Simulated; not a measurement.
# HgTe: crystal structure

HgTe in the cubic space group Pm3̄m, a = 3.715 Å. This is the relaxed structure, by PBEsol.

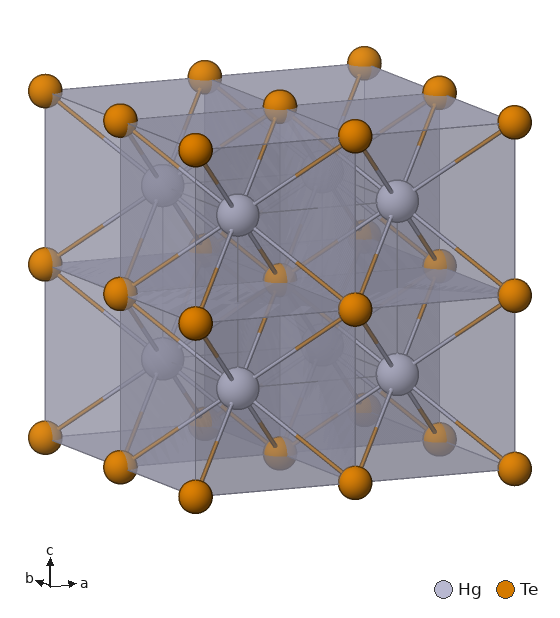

The Hg atoms sit inside the shaded polyhedra. Thin lines mark the conventional cell. Atoms beyond the cell are drawn where they complete the neighbours of those inside.

Each Hg has eight Te neighbours, 3.22 Å away, at the corners of a regular cube. The HgTe₈ cubes share faces, edges and corners with one another. Each Te is bound to eight Hg. The bonds link all atoms into one three-dimensional net.

With 1 formula unit in a cell of 51.3 Å³ the density is 10.63 g/cm³. This arrangement was built for the calculation; it isn't taken from a measured crystal.

Run time: 4.8 s on 4 threads of Arm Neoverse V2, shared host (cell relaxation, PBEsol, HgTe, 2 atoms, k-mesh 12×12×12, cutoff 420 eV).
